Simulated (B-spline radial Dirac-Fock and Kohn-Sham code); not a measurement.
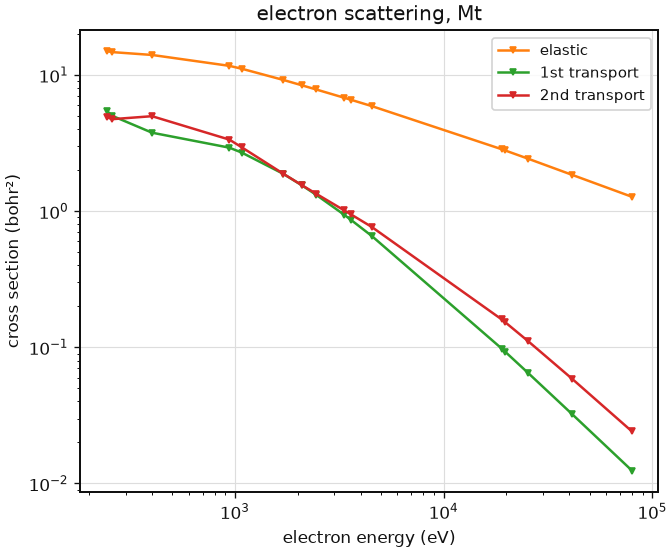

Integrated elastic and transport cross sections for electrons against energy. Species: neutral Mt. Computed with a B-spline radial code: Dirac partial waves in the static Dirac–Fock field with Furness–McCarthy exchange, no polarisation or absorption.

### What are the elastic and first transport cross sections at 2.44 keV?

7.85 and 1.33 bohr².

### Why does the transport cross section fall faster?

It weights each event by 1 − cos θ, and fast electrons are deflected by small angles: at 79.9 keV it is 100 times smaller than the elastic one.
